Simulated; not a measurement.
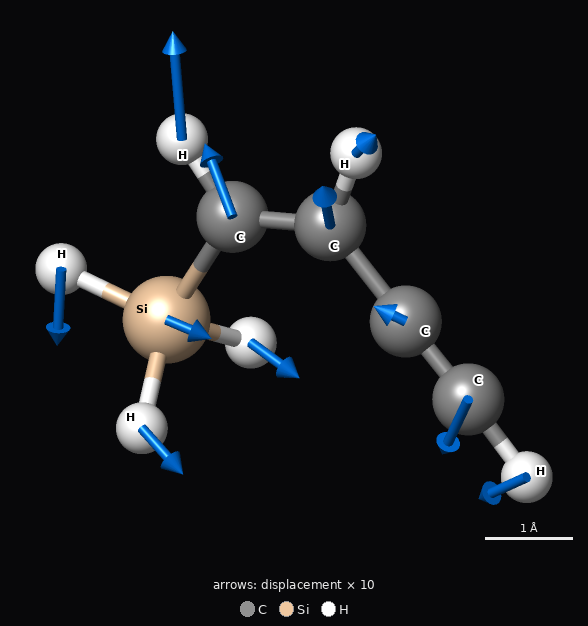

A relaxation of C4H6Si (coarse preliminary run). The starting structure is drawn; blue arrows show the displacements, magnified 10 times. The two geometries are superimposed by the best rigid fit.

The picture is a ball-and-stick view, seen at a tilt.

The start comes from a force field.

Theory: RKS PBE-D4/def2-SVP. Set-up: force threshold 0.03 eV/Å; at most 200 steps.

### Describe the change and its energy.

After 5 accepted moves (7 points after the start) the energy has fallen by 14.2 kcal/mol. Largest force component: 9.7 eV/Å at the start, 0.027 eV/Å at the end. The line search rejected the trial steps at points 2, 4 of the run, counted from 0. The largest move after the best rigid fit is that of an H atom, 0.13 Å. By element the largest moves are H 0.13 Å, C 0.11 Å, Si 0.06 Å. Near-neighbour distances that change, for instance: C–C 1.286 → 1.362 Å, C–C 1.158 → 1.227 Å, C–H 1.128 → 1.081 Å, H–Si 1.459 → 1.504 Å. Among the angles between lasting bonds that change: Si–C–H 110.3° → 118.9°, C–C–H 174.9° → 179.5°, C–C–H 121.1° → 116.8°. The run took 9 s on 4 threads of Arm Neoverse V1 (shared host).
